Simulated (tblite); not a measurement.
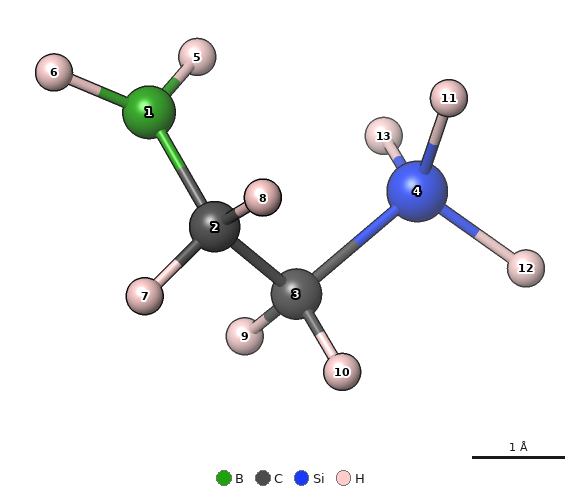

This is the input geometry for a relaxation of C2H9BSi. Style: ball-and-stick. Shown at a tilt.

These are results of GFN2-xTB geometry optimisation, gas phase in tblite 0.8.0, not measurements.

```xyz
13

B    -1.6763    0.5991   -0.4175
C    -0.9160   -0.7434   -0.0856
C     0.4982   -0.7589   -0.6178
Si    1.4985    0.6509    0.0718
H    -1.0787    1.6208   -0.5106
H    -2.8674    0.6608   -0.4992
H    -1.4270   -1.6141   -0.5819
H    -0.9798   -0.9457    1.0076
H     0.5424   -0.7273   -1.7281
H     0.9892   -1.7186   -0.3235
H     1.0051    0.9760    1.4207
H     2.8885    0.1749    0.1798
H     1.5189    1.8258   -0.7947
```

> Where does the relaxation end?

The largest move after the best rigid fit is that of H5, 1.21 Å. By element the largest moves are H 1.21 Å, B 0.27 Å, Si 0.22 Å, C 0.12 Å. Near-neighbour distances that change, for instance: C3–Si4 1.861 → 1.899 Å, B1–H6 1.195 → 1.170 Å, C2–H7 1.125 → 1.100 Å, C3–H10 1.117 → 1.094 Å. Bond angles that change, for instance: B1–C2–H7 110.3° → 105.0°, B1–C2–C3 112.7° → 117.0°, C3–C2–H8 113.4° → 109.2°. Among other motions, groups turn about B1–C2 by about 45°, C3–Si4 by about 35°. The energy falls by 5.34 kcal/mol in 130 geometry steps.

History of the run:

```csv
step,"E − E(0), kcal/mol"
0,0.00
1,-1.86
2,-2.56
3,-3.10
4,-3.37
5,-3.48
6,-3.58
7,-3.69
8,-3.80
9,-3.88
10,-3.95
16,-4.19
23,-4.35
29,-4.39
35,-4.45
42,-4.52
48,-4.65
54,-4.83
61,-4.96
67,-5.04
73,-5.10
79,-5.16
86,-5.23
92,-5.25
98,-5.29
105,-5.31
111,-5.31
117,-5.32
124,-5.33
130,-5.34
```

The structure at the end:

```xyz
13

B    -1.7492    0.5870   -0.6782
C    -0.9466   -0.6332   -0.1142
C     0.5238   -0.7501   -0.5308
Si    1.6159    0.5937    0.2484
H    -1.3625    1.1845   -1.6061
H    -2.7821    0.8646   -0.2035
H    -1.4866   -1.5205   -0.4767
H    -1.0189   -0.6981    0.9753
H     0.5920   -0.6984   -1.6189
H     0.9072   -1.7340   -0.2457
H     1.6042    0.4406    1.7071
H     2.9890    0.4400   -0.2412
H     1.1096    1.9243   -0.0944
```

The end point in the same view:

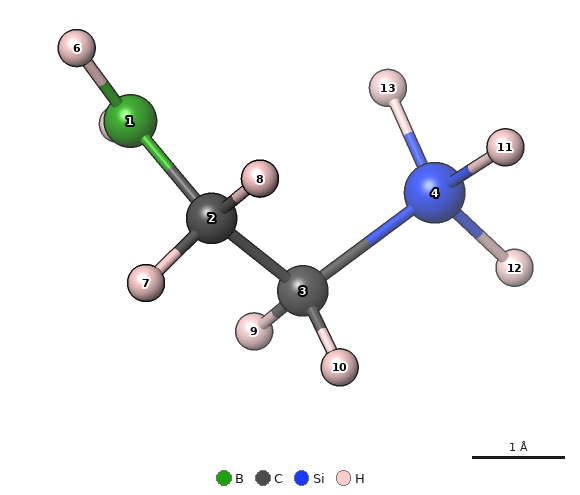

The GFN2-xTB geometry optimisation behind this (13 atoms in its input) took 0.49 s of wall time on one thread of Arm Neoverse V1, with a peak memory of 0.18 GiB. The host was shared with other jobs, which can slow a run.
